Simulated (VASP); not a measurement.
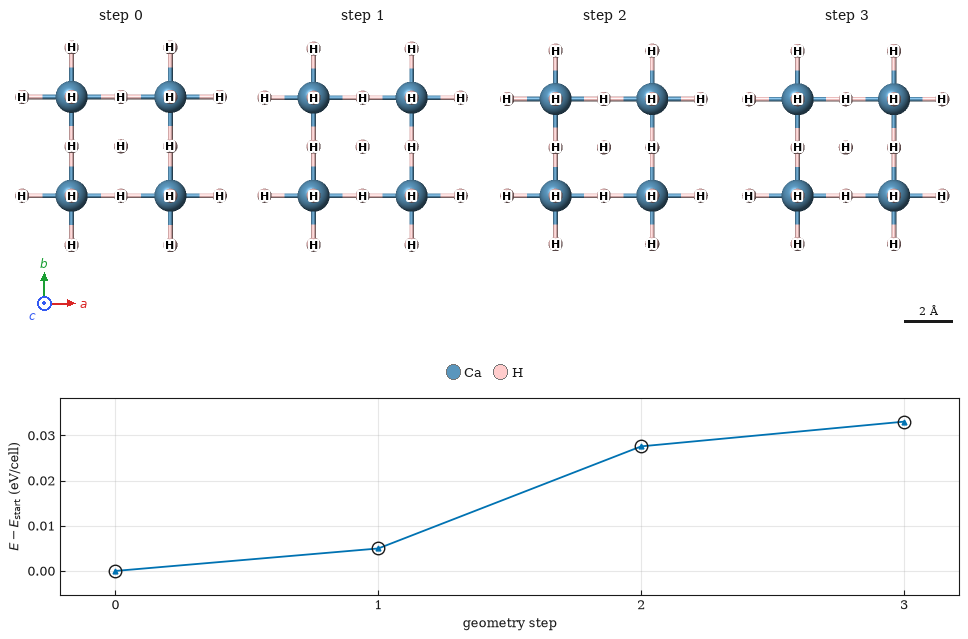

Frames of a relaxation of crystalline CaH4 (a generated structure, set up in Pm-3m), marked on the history of the run. The picture is a ball-and-stick view of the cell of the calculation, seen along the c axis.

The run lets cell and atoms move.

Computed with Kohn-Sham DFT of a periodic cell, PBE, VASP PAW PBE potentials, recommended (VASP 6.6.1).

The input:
```
SYSTEM = CaH4
PREC     = Accurate       ! precision mode
ENCUT    = 600            ! plane-wave cutoff, eV
EDIFF    = 1E-7           ! SCF threshold, eV
ISMEAR   = -1             ! smearing method
SIGMA    = 0.05           ! smearing width, eV
LREAL    = .FALSE.        ! projectors in reciprocal space
LASPH    = .TRUE.         ! aspherical terms in the spheres
NELM     = 60             ! most SCF steps
ALGO     = Fast           ! electronic algorithm
ISIF     = 3              ! what is computed and relaxed
LWAVE    = .FALSE.        ! write WAVECAR
LCHARG   = .FALSE.        ! write CHGCAR
GGA      = PE             ! functional
IBRION   = 2              ! ionic algorithm
NSW      = 60             ! ionic steps
EDIFFG   = -0.005         ! ionic threshold
PSTRESS  = 20
```

Command:
```bash
cat potpaw_PBE.64/Ca_sv/POTCAR potpaw_PBE.64/H/POTCAR > POTCAR
mpirun -np 1 vasp_std > vasp.out
```

Question: Describe the path.

Answer: The energy rises by 33.1 meV per cell of the calculation in 3 geometry steps. With the target pressure of 2 GPa, the enthalpy E + pV changes by −29.4 meV per cell of the calculation. All forces vanish by symmetry, so only the cell relaxes. Pressure: 0.20 GPa at the start and 2.01 GPa at the end. No atom moves by more than 0.005 Å relative to the cell. The drawn cell changes as follows: a = b = c 4.168 → 4.070 Å (−2.4 %); the volume changes by −6.9 %. Near-neighbour distances that change, for instance: Ca–H 2.084 → 2.035 Å. The space group stays Pm-3m (No. 221). From step 0 to 1: volume −2.3 %, energy +5.0 meV per cell of the calculation. From step 1 to 2: volume −4.0 %, energy +22.6 meV per cell of the calculation. From step 2 to 3: volume −0.7 %, energy +5.5 meV per cell of the calculation.

Run time: the PBE cell relaxation behind this (5 atoms in its input) took 33 s on one MPI rank of Intel Xeon 6975P-C (Granite Rapids). The host was shared with other jobs, which can slow a run.
